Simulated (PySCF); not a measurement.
Run report: C5HF3N (charge −1), NMR shielding calculation

C5HF3N, charge −1, computed with GIAO B97-D/pcSseg-1 NMR shielding, non-relativistic, gas phase (PySCF 2.14.0).

The geometry comes from this level: GFN2-xTB. It belongs to a series of runs on one base structure; here: B97-D/pcSseg-1; aux def2-qzvpp-jkfit. Figures and captions count atoms from 1; the log counts them from 0 in places.

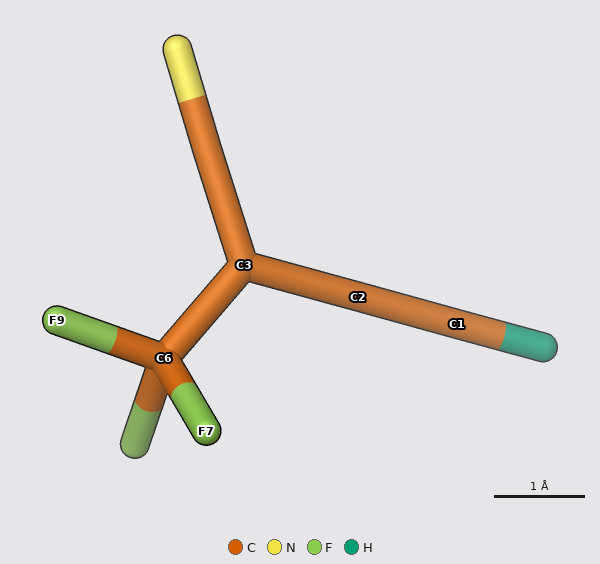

The structure (stick view, seen at a tilt; atoms are numbered from 1 in the order of the input).

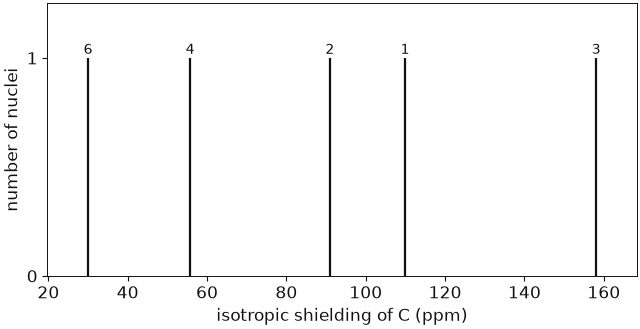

Isotropic shieldings of the carbon nuclei in this fixed geometry, labelled by atom number; shielding grows to the right, so chemical shift grows to the left. The least shielded is C6 (30.0 ppm), the most shielded C3 (158.1 ppm).

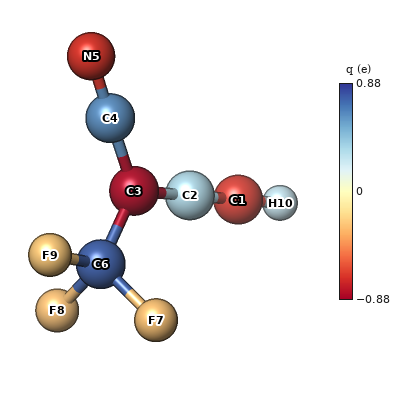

ESP-fitted charges, as the colour of each atom (ball-and-stick view, seen at a tilt; atoms are numbered from 1 in the order of the input). By element: C −0.83 to +0.76, N −0.69, F −0.28 to −0.24 and H +0.28 e.

The input that produced these results follows, with the program's output.

## Input file
```
{"job": {"kind": "nmr", "xc": "B97-D", "basis": "pcSseg-1", "pop": true, "scf": {"aux": "def2-qzvpp-jkfit"}}, "charge": -1, "multiplicity": 1}
C      2.415796    -0.085905    -0.200474
C      1.228360     0.122578    -0.170567
C     -0.150266     0.358135    -0.129007
C     -0.645060     1.630929     0.032799
N     -1.043882     2.712282     0.176093
C     -1.051436    -0.761111    -0.284795
F     -0.864617    -1.807858     0.608377
F     -0.967053    -1.444042    -1.501187
F     -2.362195    -0.458677    -0.175789
H      3.449237    -0.261677    -0.230819
```

The first line tells a small driver script what to run in PySCF; the rest is the geometry in Å.

Run as:
```bash
OMP_NUM_THREADS=1 python <driver script> task.json out
```

## Output
```
final grid: 107216 points
cycle   1  E = -544.7730071477  dE =  1.367e+00  |g| = 1.127e+00  |ddm| = 3.538e+00
cycle   2  E = -544.1015172453  dE =  6.715e-01  |g| = 2.235e+00  |ddm| = 3.047e+00
cycle   3  E = -544.9305286895  dE = -8.290e-01  |g| = 5.671e-01  |ddm| = 2.411e+00
cycle   4  E = -545.0013416188  dE = -7.081e-02  |g| = 1.952e-01  |ddm| = 6.102e-01
cycle   5  E = -545.0090563530  dE = -7.715e-03  |g| = 5.997e-02  |ddm| = 1.937e-01
cycle   6  E = -545.0094959795  dE = -4.396e-04  |g| = 3.802e-02  |ddm| = 6.437e-02
cycle   7  E = -545.0098679614  dE = -3.720e-04  |g| = 6.684e-03  |ddm| = 3.567e-02
cycle   8  E = -545.0098778912  dE = -9.930e-06  |g| = 1.787e-03  |ddm| = 5.909e-03
cycle   9  E = -545.0098785066  dE = -6.154e-07  |g| = 3.483e-04  |ddm| = 1.557e-03
cycle  10  E = -545.0098785159  dE = -9.235e-09  |g| = 2.472e-04  |ddm| = 4.656e-04
cycle  11  E = -545.0098785253  dE = -9.366e-09  |g| = 2.842e-05  |ddm| = 2.131e-04
cycle  12  E = -545.0098785254  dE = -1.114e-10  |g| = 1.470e-05  |ddm| = 4.455e-05
converged SCF energy = -545.0098785254

GIAO shielding tensors (ppm)
atom      isotropic    diamagn.    paramagn.     s11        s22        s33       span
  0 C      109.904     257.179    -147.274     43.972     97.899    187.842    143.871
  1 C       90.940     246.889    -155.949    -13.490     12.919    273.392    286.881
  2 C      158.074     263.504    -105.430    145.521    151.360    177.340     31.819
  3 C       55.736     255.323    -199.588    -51.011    -44.453    262.670    313.681
  4 N      -27.401     345.460    -372.861   -186.388    -52.518    156.703    343.091
  5 C       30.015     236.690    -206.675     -3.941     43.366     50.619     54.560
  6 F      210.637     476.959    -266.322    110.065    185.414    336.432    226.367
  7 F      204.419     476.351    -271.932    103.014    171.796    338.448    235.434
  8 F      244.633     472.215    -227.582    166.227    237.315    330.357    164.130
  9 H       29.156      35.192      -6.036     25.643     26.365     35.461      9.818
```

## Results in brief

```json
{"quantity": "outcome", "value": "converged"}
{"quantity": "total energy", "value": "−545.009879 hartree"}
{"quantity": "HOMO", "value": "−0.05 eV"}
{"quantity": "LUMO", "value": "3.97 eV"}
{"quantity": "isotropic shielding, C", "value": "30.0 to 158.1 ppm"}
{"quantity": "isotropic shielding, N", "value": "−27.4 ppm"}
{"quantity": "isotropic shielding, F", "value": "204.4 to 244.6 ppm"}
{"quantity": "isotropic shielding, H", "value": "29.2 ppm"}
{"quantity": "hardware", "value": "1 CPU thread, shared host"}
{"quantity": "wall time", "value": "20 s"}
{"quantity": "peak memory", "value": "0.64 GiB"}
```

## Remarks

Settings chosen away from the usual ones: B97-D/pcSseg-1; aux def2-qzvpp-jkfit.

Hardware used: one thread of Arm Neoverse V1. The machine was shared with other jobs.
